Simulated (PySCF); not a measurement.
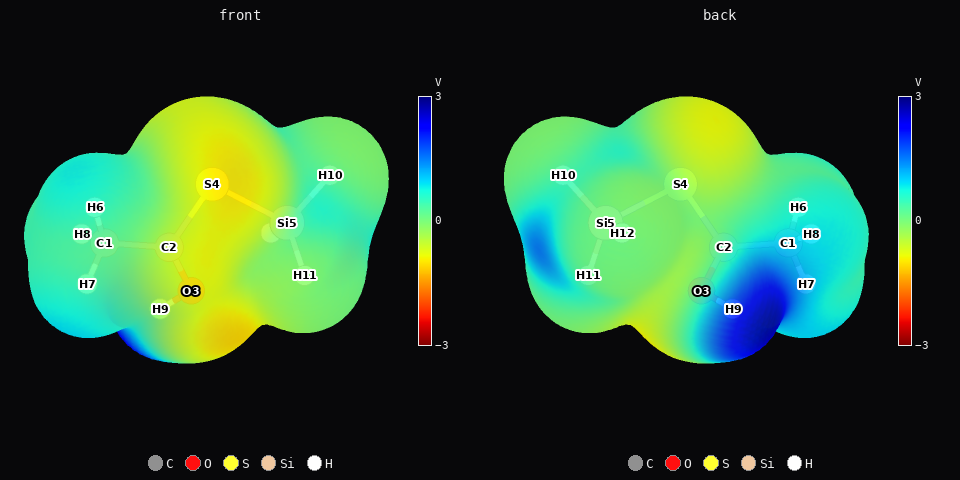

Figure. C$_{2}$H$_{7}$OSSi (SMILES C[C](O)S[SiH3]) (doublet). The electrostatic potential painted on the density surface at 0.002 e/bohr³, seen from the front and from behind; red is negative and blue positive.

Geometry: GFN2-xTB.

All numbers below come from UKS B3LYP, pcH-1 on C H O S Si, non-relativistic, mean-field spin-orbit, GIAO in PySCF.

```yaml
atoms:
  - { symbol: C, position_ang: [-1.9604, 0.5235, 0.4362] }
  - { symbol: C, position_ang: [-0.5297, 0.1184, 0.4401] }
  - { symbol: O, position_ang: [-0.1981, -1.1428, -0.0297] }
  - { symbol: S, position_ang: [0.7090, 1.3026, 0.1640] }
  - { symbol: Si, position_ang: [2.2475, -0.1195, -0.3885] }
  - { symbol: H, position_ang: [-2.0478, 1.5259, 0.8450] }
  - { symbol: H, position_ang: [-2.5498, -0.1620, 1.0488] }
  - { symbol: H, position_ang: [-2.3891, 0.5277, -0.5756] }
  - { symbol: H, position_ang: [-0.9515, -1.5568, -0.4697] }
  - { symbol: H, position_ang: [3.4038, 0.7615, -0.4842] }
  - { symbol: H, position_ang: [2.3699, -1.1006, 0.6746] }
  - { symbol: H, position_ang: [1.8973, -0.6785, -1.6870] }
```

> Describe the electrostatic potential map.

The most negative region (about −1.1 V, or −25 kcal/mol for a unit charge) lies over O3, the most positive (about +2.8 V, or +65 kcal/mol for a unit charge) over H9. O3 is a likely acceptor of a hydrogen bond.

Timing: the PySCF run behind this (12 atoms in its input) took 36 s on one thread of Arm Neoverse V2, with a peak memory of 0.8 GiB. The host was shared with other jobs, which can slow a run.
